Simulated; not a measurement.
# Mg4Cd: one candidate of a structure search, part 2 of 4

Where does this trial cell of Mg4Cd go when cell and atoms are let free, and does the end survive a random kick?

DFT PBE, scalar-relativistic, plane waves, PAW.

## 5. Random kick, then relaxation

Atoms are moved at random (σ = 0.1 Å a coordinate) and the cell is strained at random (σ = 1.5 % a component).

The input, input.yaml:

```yaml
crystal:
  lattice:
    - [-4.7627177546, -0.0587377604, 0.0220653055]
    - [2.3170778092, -5.2504119082, 0.0459692569]
    - [-0.0445395437, -0.1051379544, 9.7402100683]
  atoms:
    - { symbol: Mg, position: [0.6677131013, 0.3140427841, -0.0061311736] }
    - { symbol: Mg, position: [0.6585925559, 0.3103752308, 0.5148850141] }
    - { symbol: Mg, position: [0.8683644386, 0.7094307318, 0.2546585591] }
    - { symbol: Mg, position: [0.8536970952, 0.6831752618, 0.7460384587] }
    - { symbol: Mg, position: [0.361338654, 0.7173057987, 0.0098480156] }
    - { symbol: Mg, position: [0.3405470647, 0.7031554693, 0.4926706382] }
    - { symbol: Mg, position: [0.1380199941, 0.2750863251, 0.2343192516] }
    - { symbol: Mg, position: [0.1420143507, 0.3241606843, 0.7687086361] }
    - { symbol: Cd, position: [0.4834495543, -0.0331905354, 0.2447952795] }
    - { symbol: Cd, position: [0.4862631913, -0.0035417504, 0.7402073207] }
basis:
  ecutwfc: 420
kpoints:
  mp_grid: { grid: [6, 6, 2] }
hamiltonian:
  xc: pbe
scf:
  occupations: { method: gaussian, width: 0.2 }
  lower_state_search: "off"
output:
  forces: true
  stress: true
  eigenvalues: true
relax:
  adjacent_minimum: "off"
  f_tol: 0.025
  max_steps: 60
  cell: { stress_tol: 0.25 }
```

Command:

```console
dft run input.yaml --threads 1 --pin off --max-ram 3072MiB --backend cpu --events-out ev --progress --plain --runs-dir out
```

The program printed:

```text
Warning: RAYON_NUM_THREADS=1 ignored (pool sized by the plan → 1); use --threads N
Engine: dft, x86_64-unknown-linux-gnu
Pseudopotentials: kind: paw
Pseudopotential: Mg, paw, valence charge 10, recommended cutoff 420 eV (normal), Mg.paw
Pseudopotential: Cd, paw, valence charge 20, recommended cutoff 420 eV (normal), Cd.paw
Functional definition: PBE
  parameter kappa = 0.804
  parameter beta = 0.06672455060314922
  exchange = pbe_x(kappa = kappa, mu = beta*pi^2/3)
  correlation = pbe_c(beta = beta)
Crystal: 10 atoms, lattice volume = 244.858 Å³
Basis set: ecut = 420 eV, 4761 PW (Γ), exchange–correlation on 64×80×144 points (8 copies of the dense FFT grid, shifted against one another)
Bands: 72, of which v1, the nominal top of the filled ones, is band 60 counted from 1 (59 counted from 0)
Symmetry: 1 space group operations
Space group: P1 (ITA 1), of the structure as read, at distance tolerance 6.3e-5 Å
k-points: 40 of 72 (time reversal used)
Non-local potential: Mg, projectors of the file, l = 0: 3, l = 1: 2, l = 2: 1
Non-local potential: Cd, projectors of the file, l = 0: 3, l = 1: 2, l = 2: 2, l = 3: 1
PAW form: soft (Blöchl's): semilocal exchange-correlation on the pseudo side does not see the compensation charge
PAW one-centre angular grid: Mg, 110 points (default); XC on 64 Gauss nodes
PAW one-centre angular grid: Cd, 590 points (default); XC on 64 Gauss nodes
Initial density: superposition of atomic densities (neutral atoms: chi_scale 0, normalization atom), corrected by the library's trained network
Initial wavefunctions: pseudopotential atomic-orbital guess
Functional: x = pbe(κ = 0.804, μ = 0.2195149727645171), c = pbe(β = 0.06672455060314922)
SCF iter   1: F=—  HF=-31898.606530 eV  |F-HF|=—  |Δ(HF+E_count)|=         —  Δρ=1.25e-3  dr2=9.30e-3  ethr=1.77e-3  ⟨swp⟩=9.3  Hψ=11479  notcnv=0
preconditioner: auto → LDOS  [metal: Δε(μ)=0.021 eV  Ē_g=8.532 eV  σ=0.200 eV  W_gap=0.06  n_scr=56 (ndim 8)  ℏωp=15.0 eV  f_vac=0.012  D(μ)=3.86/eV (n_scr^D=22)  β→1.0]
SCF iter   2: F=—  HF=-31898.606043 eV  |F-HF|=—  |Δ(HF+E_count)|=   4.87e-4  Δρ=4.30e-4  dr2=4.95e-4  ethr=7.75e-6  ⟨swp⟩=2.0  Hψ=4132  notcnv=0
SCF iter   3: F=—  HF=-31898.606180 eV  |F-HF|=—  |Δ(HF+E_count)|=   1.37e-4  Δρ=3.13e-4  dr2=2.16e-4  ethr=4.12e-7  ⟨swp⟩=2.0  Hψ=5099  notcnv=0
SCF iter   4: F=—  HF=-31898.606139 eV  |F-HF|=—  |Δ(HF+E_count)|=   4.12e-5  Δρ=7.22e-5  dr2=1.79e-5  ethr=1.80e-7  ⟨swp⟩=2.0  Hψ=5068  notcnv=0
SCF iter   5: F=—  HF=-31898.606195 eV  |F-HF|=—  |Δ(HF+E_count)|=   5.56e-5  Δρ=2.25e-5  dr2=1.64e-6  ethr=1.49e-8  ⟨swp⟩=2.0  Hψ=4610  notcnv=0
SCF iter   6: F=—  HF=-31898.606195 eV  |F-HF|=—  |Δ(HF+E_count)|=   2.89e-7  Δρ=6.41e-6  dr2=1.54e-7  ethr=1.37e-9  ⟨swp⟩=2.0  Hψ=3612  notcnv=0
SCF iter   7: F=-31898.606195 eV  HF=-31898.606195 eV  |F-HF|=3.02e-9  |Δ(HF+E_count)|=   3.23e-9  Δρ=2.04e-6  dr2=1.44e-8  ethr=8.33e-11  ⟨swp⟩=9.2  Hψ=11340  notcnv=0
SCF 1 converged in 7 iterations: F = -31898.606195 eV  dr2 = 1.44e-8
relax step   1: F+E_penalty+E_count = -31898.60619460 eV  Δ(F+E_penalty+E_count) = +0.000e0 eV  max|allowed force component| = 9.829e-1 eV/Å  Δτ_max = 0.0000 Å  P = +0.937 GPa  Ω = 244.858 Å³  (7 SCF iters, dr2 threshold 1.00e-7 eV, accepted)
Crystal: 10 atoms, lattice volume = 243.145 Å³
Basis set: ecut = 420 eV, 4723 PW (Γ), exchange–correlation on 64×80×144 points (8 copies of the dense FFT grid, shifted against one another)
Initial density: handed on by an earlier stage of this run
Initial wavefunctions: those handed on with the density
iter 1 solved again at ethr=1.15e-4 eV; its pass at ethr=3.10e-3 eV (dr2=1.38e-1 eV) is discarded
SCF iter   1: F=—  HF=-31899.086460 eV  |F-HF|=—  |Δ(HF+E_count)|=         —  Δρ=5.42e-3  dr2=1.39e-1  ethr=1.15e-4  ⟨swp⟩=1.1  Hψ=13374  notcnv=0
preconditioner: auto → LDOS  [metal: Δε(μ)=0.124 eV  Ē_g=8.525 eV  σ=0.200 eV  W_gap=0.33  n_scr=54 (ndim 8)  ℏωp=15.1 eV  f_vac=0.014  D(μ)=3.57/eV (n_scr^D=22)  β→1.0]
SCF iter   2: F=—  HF=-31899.066422 eV  |F-HF|=—  |Δ(HF+E_count)|=   2.00e-2  Δρ=3.81e-3  dr2=4.88e-2  ethr=1.15e-4  ⟨swp⟩=2.0  Hψ=5178  notcnv=0
SCF iter   3: F=—  HF=-31899.051999 eV  |F-HF|=—  |Δ(HF+E_count)|=   1.44e-2  Δρ=7.24e-4  dr2=1.44e-3  ethr=4.07e-5  ⟨swp⟩=2.0  Hψ=4883  notcnv=0
SCF iter   4: F=—  HF=-31899.051859 eV  |F-HF|=—  |Δ(HF+E_count)|=   1.40e-4  Δρ=1.89e-4  dr2=1.05e-4  ethr=1.20e-6  ⟨swp⟩=2.0  Hψ=4885  notcnv=0
SCF iter   5: F=—  HF=-31899.051872 eV  |F-HF|=—  |Δ(HF+E_count)|=   1.31e-5  Δρ=9.68e-5  dr2=1.84e-5  ethr=8.75e-8  ⟨swp⟩=2.0  Hψ=5246  notcnv=0
SCF iter   6: F=-31899.051868 eV  HF=-31899.051868 eV  |F-HF|=4.87e-7  |Δ(HF+E_count)|=   4.44e-6  Δρ=1.94e-5  dr2=5.88e-7  ethr=8.33e-10  ⟨swp⟩=5.9  Hψ=13635  notcnv=0
SCF 2 converged in 6 iterations: F = -31899.051868 eV  dr2 = 5.88e-7
relax step   2: F+E_penalty+E_count = -31899.05186818 eV  Δ(F+E_penalty+E_count) = -4.457e-1 eV  max|allowed force component| = 1.588e-1 eV/Å  Δτ_max = 0.1913 Å  P = +0.514 GPa  Ω = 243.145 Å³  energy of the carried Pulay correction = +1.497e-4 eV  (6 SCF iters, dr2 threshold 1.00e-6 eV, accepted)
Crystal: 10 atoms, lattice volume = 249.652 Å³
Basis set: ecut = 420 eV, 4879 PW (Γ), exchange–correlation on 64×80×144 points (8 copies of the dense FFT grid, shifted against one another)
iter 1 solved again at ethr=2.84e-5 eV; its pass at ethr=3.10e-3 eV (dr2=3.40e-2 eV) is discarded
SCF iter   1: F=—  HF=-31899.092264 eV  |F-HF|=—  |Δ(HF+E_count)|=         —  Δρ=3.21e-3  dr2=3.46e-2  ethr=2.84e-5  ⟨swp⟩=2.0  Hψ=15517  notcnv=0
preconditioner: auto → LDOS  [metal: Δε(μ)=0.036 eV  Ē_g=8.488 eV  σ=0.200 eV  W_gap=0.10  n_scr=58 (ndim 8)  ℏωp=14.9 eV  f_vac=0.016  D(μ)=3.98/eV (n_scr^D=22)  β→1.0]
SCF iter   2: F=—  HF=-31899.092691 eV  |F-HF|=—  |Δ(HF+E_count)|=   4.27e-4  Δρ=2.94e-3  dr2=2.29e-2  ethr=2.84e-5  ⟨swp⟩=2.0  Hψ=5253  notcnv=0
SCF iter   3: F=—  HF=-31899.085996 eV  |F-HF|=—  |Δ(HF+E_count)|=   6.69e-3  Δρ=6.72e-4  dr2=1.05e-3  ethr=1.90e-5  ⟨swp⟩=2.0  Hψ=5337  notcnv=0
SCF iter   4: F=—  HF=-31899.085875 eV  |F-HF|=—  |Δ(HF+E_count)|=   1.21e-4  Δρ=2.68e-4  dr2=1.59e-4  ethr=8.72e-7  ⟨swp⟩=2.0  Hψ=5256  notcnv=0
SCF iter   5: F=—  HF=-31899.085815 eV  |F-HF|=—  |Δ(HF+E_count)|=   6.04e-5  Δρ=4.13e-5  dr2=3.62e-6  ethr=1.33e-7  ⟨swp⟩=2.0  Hψ=5190  notcnv=0
SCF iter   6: F=-31899.085818 eV  HF=-31899.085818 eV  |F-HF|=1.96e-7  |Δ(HF+E_count)|=   3.38e-6  Δρ=1.02e-5  dr2=1.95e-7  ethr=8.33e-10  ⟨swp⟩=7.4  Hψ=11431  notcnv=0
SCF 3 converged in 6 iterations: F = -31899.085818 eV  dr2 = 1.95e-7
relax step   3: F+E_penalty+E_count = -31899.08581825 eV  Δ(F+E_penalty+E_count) = -3.395e-2 eV  max|allowed force component| = 4.267e-2 eV/Å  Δτ_max = 0.1090 Å  P = -0.416 GPa  Ω = 249.652 Å³  energy of the carried Pulay correction = -4.134e-4 eV  (6 SCF iters, dr2 threshold 1.00e-6 eV, accepted)
Crystal: 10 atoms, lattice volume = 246.609 Å³
Basis set: ecut = 420 eV, 4775 PW (Γ), exchange–correlation on 64×80×144 points (8 copies of the dense FFT grid, shifted against one another)
iter 1 solved again at ethr=2.70e-6 eV; its pass at ethr=3.10e-3 eV (dr2=3.24e-3 eV) is discarded
SCF iter   1: F=—  HF=-31899.097253 eV  |F-HF|=—  |Δ(HF+E_count)|=         —  Δρ=8.44e-4  dr2=3.29e-3  ethr=2.70e-6  ⟨swp⟩=1.8  Hψ=14148  notcnv=0
preconditioner: auto → LDOS  [metal: Δε(μ)=0.016 eV  Ē_g=8.463 eV  σ=0.200 eV  W_gap=0.04  n_scr=58 (ndim 8)  ℏωp=15.0 eV  f_vac=0.013  D(μ)=3.93/eV (n_scr^D=22)  β→1.0]
SCF iter   2: F=—  HF=-31899.096980 eV  |F-HF|=—  |Δ(HF+E_count)|=   2.73e-4  Δρ=9.38e-4  dr2=1.77e-3  ethr=2.70e-6  ⟨swp⟩=2.0  Hψ=5293  notcnv=0
SCF iter   3: F=—  HF=-31899.096511 eV  |F-HF|=—  |Δ(HF+E_count)|=   4.70e-4  Δρ=2.66e-4  dr2=1.63e-4  ethr=1.47e-6  ⟨swp⟩=2.0  Hψ=5280  notcnv=0
SCF iter   4: F=—  HF=-31899.096441 eV  |F-HF|=—  |Δ(HF+E_count)|=   6.95e-5  Δρ=4.11e-5  dr2=5.60e-6  ethr=1.36e-7  ⟨swp⟩=2.0  Hψ=4727  notcnv=0
SCF iter   5: F=-31899.096441 eV  HF=-31899.096442 eV  |F-HF|=1.48e-7  |Δ(HF+E_count)|=   2.70e-7  Δρ=1.26e-5  dr2=4.45e-7  ethr=8.33e-10  ⟨swp⟩=6.9  Hψ=11394  notcnv=0
SCF 4 converged in 5 iterations: F = -31899.096441 eV  dr2 = 4.45e-7
relax step   4: F+E_penalty+E_count = -31899.09644138 eV  Δ(F+E_penalty+E_count) = -1.062e-2 eV  max|allowed force component| = 7.092e-3 eV/Å  Δτ_max = 0.0219 Å  P = -0.014 GPa  Ω = 246.609 Å³  energy of the carried Pulay correction = -1.519e-4 eV  (5 SCF iters, dr2 threshold 1.00e-6 eV, accepted)
Basis set: ecut = 420 eV, 4775 PW (Γ), exchange–correlation on 64×90×128 points (8 copies of the dense FFT grid, shifted against one another)
Initial wavefunctions: pseudopotential atomic-orbital guess (no wavefunctions were taken with the density)
iter 1 solved again at ethr=1.37e-7 eV; its pass at ethr=3.10e-3 eV (dr2=1.64e-4 eV) is discarded
SCF iter   1: F=—  HF=-31899.096385 eV  |F-HF|=—  |Δ(HF+E_count)|=         —  Δρ=6.85e-5  dr2=1.52e-6  ethr=1.37e-7  ⟨swp⟩=3.0  Hψ=18038  notcnv=0
preconditioner: auto → LDOS  [metal: Δε(μ)=0.024 eV  Ē_g=8.484 eV  σ=0.200 eV  W_gap=0.07  n_scr=58 (ndim 8)  ℏωp=15.0 eV  f_vac=0.014  D(μ)=3.92/eV (n_scr^D=22)  β→1.0]
SCF iter   2: F=—  HF=-31899.096511 eV  |F-HF|=—  |Δ(HF+E_count)|=   1.26e-4  Δρ=1.10e-5  dr2=2.92e-7  ethr=1.27e-9  ⟨swp⟩=2.0  Hψ=5293  notcnv=0
SCF iter   3: F=—  HF=-31899.096511 eV  |F-HF|=—  |Δ(HF+E_count)|=   8.03e-8  Δρ=5.44e-6  dr2=7.53e-8  ethr=2.44e-10  ⟨swp⟩=2.0  Hψ=5288  notcnv=0
SCF iter   4: F=—  HF=-31899.096511 eV  |F-HF|=—  |Δ(HF+E_count)|=   6.15e-9  Δρ=1.30e-6  dr2=4.76e-9  ethr=6.28e-11  ⟨swp⟩=2.0  Hψ=4806  notcnv=0
SCF iter   5: F=-31899.096511 eV  HF=-31899.096511 eV  |F-HF|=6.77e-10  |Δ(HF+E_count)|=  1.46e-10  Δρ=6.18e-7  dr2=8.03e-10  ethr=2.08e-12  ⟨swp⟩=6.6  Hψ=10408  notcnv=0
SCF 5 converged in 5 iterations: F = -31899.096511 eV  dr2 = 8.03e-10
relax step   5: F+E_penalty+E_count = -31899.09651057 eV  Δ(F+E_penalty+E_count) = -6.920e-5 eV  max|allowed force component| = 7.125e-3 eV/Å  Δτ_max = 0.0000 Å  P = -0.014 GPa  Ω = 246.609 Å³  stress off target by 1.14e-1 GPa  SCF on the basis re-selected at this cell (its energy is not comparable with the rows above)  (5 SCF iters)
basis re-selected at this cell: Δ(F+E_penalty+E_count) = -6.920e-5 eV, ΔP = +0.000 GPa vs the last step (what re-selecting the basis moved, of the pressure what is left beyond the Pulay correction that the steps carried, after the strain that the cell walked since its last selection, with what the two solves' SCF thresholds leave and, on support functions, any second-order correction that the steps lacked; it is no measure of the basis error at this ecutwfc). The dense FFT grid was sized anew with the basis: this SCF ran on 32×45×64 points, the steps before it on 32×40×72, so part of this shift can come from that change (see relax.cell in the input reference). This SCF's stress stands 1.14e-1 GPa from its target on what of the cell is left free (relax.cell.stress_tol is 2.50e-1 GPa) and its largest allowed force component is 7.12e-3 eV/Å (relax.f_tol is 2.50e-2 eV/Å): within both
SCF converged after 5 iterations
Free energy (F): -31899.096511 eV
Harris-Foulkes:  -31899.096511 eV  (|F-HF|=6.77e-10)
Internal energy: -31899.018042 eV  (E = F + TS)
E sigma→0 (E₀):  -31899.057276 eV
Entropy (-TS):   -0.078469 eV (-7.847 meV/atom)
Fermi energy:    6.452835 eV
--- Per-component energies (eV) ---
  E_band       = -3917.436421
  E_kinetic    = 1607.011024
  E_local      = -21280.586053  (includes V_loc(G=0)·N_el)
  E_nonlocal   = 826.353848
  E_hartree    = 8483.083958
  E_xc         = -581.798211
  E_vxc        = -737.962390  (∫ρ·V_xc dr)
  E_paw        = -10501.333675  (= ΣΔE_a)
  E_vpaw       = -1298.423841  (= ΣTr[D̂ρ^β])
  E_aug_tail   = 0.000004  (compensation charges beyond the density's cutoff)
  E_ewald      = -10451.748937
  E_smearing   = -0.078469  (= −TS)
  E_closure    = 0.000000  (closes the sum)
  Σ components = -31899.096511   (vs F -31899.096511, Δ=0.00e0)
--- Forces (eV/Å), atoms counted from 1 ---
  atom   1  Mg    -0.00052309     0.00564337     0.00017101
  atom   2  Mg     0.00006911     0.00559321    -0.00262744
  atom   3  Mg     0.00013272    -0.00602660    -0.00210229
  atom   4  Mg     0.00002392    -0.00712486     0.00085884
  atom   5  Mg     0.00010771    -0.00447395     0.00035393
  atom   6  Mg     0.00032114    -0.00434540    -0.00017435
  atom   7  Mg     0.00007727     0.00626188     0.00354969
  atom   8  Mg     0.00019302     0.00706143    -0.00181801
  atom   9  Cd     0.00015597    -0.00212896     0.00126286
  atom  10  Cd    -0.00055873    -0.00046099     0.00052770
  max |Σ_I F_I| component: 1.94e-6 eV/Å
--- Stress (GPa, compression-positive) ---
        0.036024       0.011885       0.000079
        0.011885      -0.112870      -0.004917
        0.000079      -0.004917       0.033872
  P = ⅓ Tr σ = -0.0143 GPa (-0.143 kbar)
--- Band table (eV; the first three rows and the last of 40) ---
  k-point 0: bands = ["-96.6027", "-96.6025", "-69.7228", "-69.7225", "-69.7216", "-69.7214", "-69.6041", "-69.6036", "-69.6029", "-69.6025", "-57.6371", "-57.6369", "-57.6364", "-57.6362", "-57.6323", "-57.6322", "-36.4860", "-36.4856", "-36.4845", "-36.4843", "-36.4839", "-36.4836", "-36.4742", "-36.4739", "-36.4700", "-36.4696", "-36.4618", "-36.4615", "-36.3711", "-36.3705", "-36.3639", "-36.3634", "-36.3552", "-36.3549", "-36.3545", "-36.3544", "-36.3534", "-36.3530", "-36.3444", "-36.3440", "-2.5814", "-2.5586", "-2.5325", "-2.5251", "-2.5168", "-2.5138", "-2.4546", "-2.4310", "-2.4117", "-2.3911", "-0.5839", "0.6535", "1.8445", "4.1856", "4.4799", "5.5791", "5.7018", "5.9592", "6.1924", "7.0508", "7.1180", "7.3138", "7.4172", "7.8899", "7.9222", "8.5994", "8.6399", "8.6601", "9.6370", "9.8347", "9.8960", "10.3643"]
  k-point 1: bands = ["-96.6027", "-96.6025", "-69.7228", "-69.7225", "-69.7216", "-69.7214", "-69.6041", "-69.6036", "-69.6029", "-69.6025", "-57.6371", "-57.6369", "-57.6364", "-57.6362", "-57.6323", "-57.6322", "-36.4860", "-36.4857", "-36.4845", "-36.4843", "-36.4839", "-36.4836", "-36.4742", "-36.4739", "-36.4699", "-36.4697", "-36.4618", "-36.4615", "-36.3710", "-36.3706", "-36.3639", "-36.3634", "-36.3550", "-36.3549", "-36.3546", "-36.3545", "-36.3534", "-36.3530", "-36.3444", "-36.3440", "-2.5549", "-2.5548", "-2.5422", "-2.5418", "-2.5154", "-2.5152", "-2.4444", "-2.4441", "-2.4015", "-2.4013", "-0.1764", "-0.1756", "3.4276", "3.4280", "4.8297", "4.8305", "4.8866", "4.8874", "7.3982", "7.3987", "7.4909", "7.4922", "7.9162", "7.9168", "8.1085", "8.1096", "9.2097", "9.2100", "9.2186", "9.2195", "10.4213", "10.4217"]
  k-point 2: bands = ["-96.6028", "-96.6025", "-69.7228", "-69.7225", "-69.7217", "-69.7215", "-69.6041", "-69.6036", "-69.6029", "-69.6025", "-57.6371", "-57.6369", "-57.6364", "-57.6362", "-57.6323", "-57.6322", "-36.4860", "-36.4856", "-36.4840", "-36.4839", "-36.4837", "-36.4836", "-36.4748", "-36.4746", "-36.4701", "-36.4697", "-36.4617", "-36.4614", "-36.3712", "-36.3706", "-36.3638", "-36.3633", "-36.3551", "-36.3544", "-36.3542", "-36.3538", "-36.3535", "-36.3530", "-36.3451", "-36.3447", "-2.5813", "-2.5627", "-2.5327", "-2.5263", "-2.5151", "-2.5122", "-2.4512", "-2.4262", "-2.4119", "-2.3913", "-0.4482", "0.7797", "1.9892", "2.8628", "4.1542", "5.2509", "5.9717", "6.1004", "6.3901", "7.3608", "7.4725", "7.5739", "7.5950", "8.0315", "8.2955", "8.4968", "9.1039", "9.1255", "9.3083", "9.3217", "9.7809", "10.6071"]
  k-point 39: bands = ["-96.6027", "-96.6025", "-69.7224", "-69.7221", "-69.7220", "-69.7219", "-69.6038", "-69.6034", "-69.6032", "-69.6028", "-57.6371", "-57.6369", "-57.6364", "-57.6362", "-57.6323", "-57.6322", "-36.4852", "-36.4849", "-36.4847", "-36.4846", "-36.4824", "-36.4822", "-36.4790", "-36.4788", "-36.4647", "-36.4644", "-36.4644", "-36.4643", "-36.3687", "-36.3682", "-36.3680", "-36.3676", "-36.3545", "-36.3541", "-36.3538", "-36.3534", "-36.3509", "-36.3505", "-36.3467", "-36.3463", "-2.5475", "-2.5473", "-2.5433", "-2.5430", "-2.5040", "-2.5038", "-2.4247", "-2.4245", "-2.4159", "-2.4157", "1.3192", "1.3199", "2.3780", "2.3789", "4.3683", "4.3692", "4.4879", "4.4884", "5.1861", "5.1863", "5.8979", "5.8982", "7.7322", "7.7326", "8.6712", "8.6713", "9.0874", "9.0882", "9.7676", "9.7687", "12.0357", "12.0364"]
--- Relaxed structure (4 steps of the walk, 4 accepted, 1 SCFs on fresh bases) ---
  F+E_penalty+E_count = -31899.09651057 eV   max|allowed force component| = 7.125e-3 eV/Å   (the final SCF, on the basis selected at the relaxed cell)
  cell:  # Å, volume = 246.6094 Å³
    - [-4.74660081746314, -0.000884237682331685, -0.00022244848048617177]
    - [2.376588198472755, -5.5412135249453724, -0.0032041760417238704]
    - [-0.0004813630481930106, -0.0029841692396507247, 9.375343876106344]
  atoms:
    - { symbol: Mg, position: [0.6520645130969961, 0.30438390440561097, 5.1469835513984555e-6] }
    - { symbol: Mg, position: [0.6520135397062307, 0.3040432011185527, 0.5000691255808193] }
    - { symbol: Mg, position: [0.8463100950802163, 0.692546733999438, 0.2502735521544318] }
    - { symbol: Mg, position: [0.8462265619873097, 0.6925445767955951, 0.7498883393070818] }
    - { symbol: Mg, position: [0.3480438897012166, 0.6960249356104878, -3.359904684881366e-5] }
    - { symbol: Mg, position: [0.3479461712263176, 0.6956678124579743, 0.49998943704824583] }
    - { symbol: Mg, position: [0.15374473545293502, 0.3073991408038892, 0.24963514732589448] }
    - { symbol: Mg, position: [0.15371350150414492, 0.30747864747388925, 0.7502038833155676] }
    - { symbol: Cd, position: [0.5000126308427151, -7.636602411215507e-5, 0.24998004417105116] }
    - { symbol: Cd, position: [0.499924361501917, -1.258654132559663e-5, 0.7499889231602047] }
```

Wall time 1.9 min (1 thread of AMD EPYC 9R45 (Zen 5), shared host); peak memory 0.79 GiB.

Relaxation path:

```csv
step,E - E(step 1) (eV/cell),largest force component (eV/Å),pressure (GPa),volume (Å³)
1,0.0000,0.9829,0.94,244.86
2,-0.4457,0.1588,0.51,243.15
3,-0.4796,0.0427,-0.42,249.65
4,-0.4902,0.0071,-0.01,246.61
5,-0.4903,0.0071,-0.01,246.61
```

Step 1 is the start. Step 5 repeats the geometry before it on a plane-wave basis chosen anew for that cell, so its energy need not be comparable with the rows above.

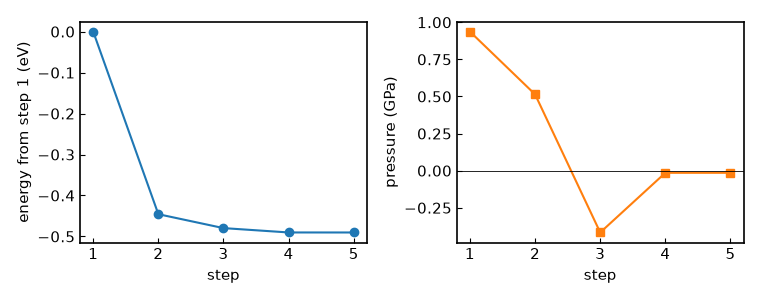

Energy and pressure along the relaxation.

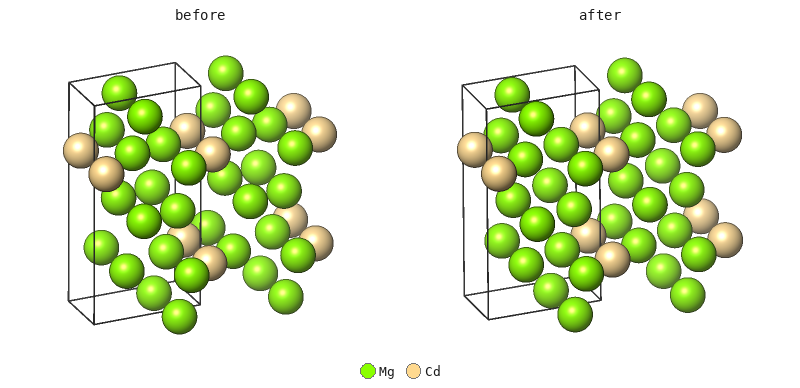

The structure before (left) and after (right) the relaxation, drawn at the same scale.

|  | before | after | change |
| --- | --- | --- | --- |
| a (Å) | 4.763 | 4.747 | -0.3 % |
| b (Å) | 5.739 | 6.029 | +5.1 % |
| c (Å) | 9.741 | 9.375 | -3.8 % |
| α (°) | 89.08 | 90.01 | +1.0 % |
| β (°) | 89.47 | 90.00 | +0.6 % |
| γ (°) | 113.10 | 113.20 | +0.1 % |
| volume (Å³/atom) | 24.49 | 24.66 | +0.7 % |
| shortest distance (Å) | 2.665 | 2.886 | +8.3 % |
| space group (0.01 Å) | P1 | Cmmm | changed |

Change from the reference: -6.1 meV/atom, +0.2 % in volume. At a tolerance of 0.1 Å, which suits this loose relaxation, its space group is Cmmm. The end is relaxed again on a finer mesh, to see whether the gain is real. In a metal a coarse mesh leaves noise of tens of meV/atom between unlike cells.

(Continued in part 3 of 4.)
